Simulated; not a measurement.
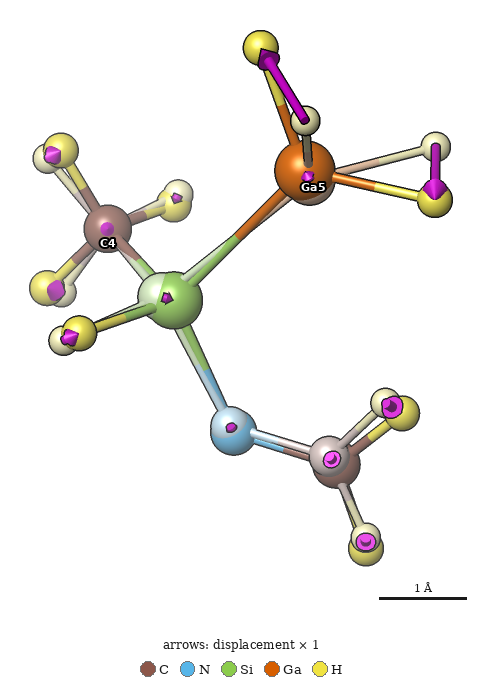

A relaxation of C₂H₈GaNSi. The starting structure is drawn faded, the final one solid; purple arrows show the displacements, at their true length. The two geometries are superimposed by the best rigid fit.

The picture is a ball-and-stick view, seen from a free direction.

The start comes from GFN2-xTB.

Theory: RKS PBE0-D4/def2-TZVP. Set-up: force threshold 0.005 eV/Å; at most 150 steps.

### Which element moves most?

Hydrogen: up to 1.35 Å, against 0.26 Å for carbon.

### What happened in the run?

The largest move after the best rigid fit is that of an H atom, 1.35 Å. Largest moves by element: H 1.35 Å, C 0.26 Å, Si 0.14 Å, Ga 0.14 Å, N 0.11 Å. Some distances before and after: Ga–H 1.630 → 1.579 Å, C–Si 1.911 → 1.873 Å, C–H 1.119 → 1.102 Å, C–N 1.241 → 1.256 Å. Bond angles that change, for instance: Ga–Si–H 118.7° → 107.7°, N–Si–Ga 106.3° → 116.1°, H–Ga–H 106.2° → 115.6°. Among other motions, groups turn about Ga–Si by about 60°. The energy falls by 0.188 eV in 25 accepted moves (30 points after the start). Largest force component: 0.86 eV/Å at the start, 0.0042 eV/Å at the end. The line search rejected the trial steps at points 3, 7, 15, 16, 21 of the run, counted from 0.

The PBE0-D4/def2-TZVP relaxation behind this (13 atoms in its input) took 1.8 min on 4 threads of Intel Xeon Platinum 8488C. The command was `dft run in.yaml --threads 4 --pin off --events-out ev --progress --plain --max-ram 10444MiB`. The host was shared, and the program was a development build.
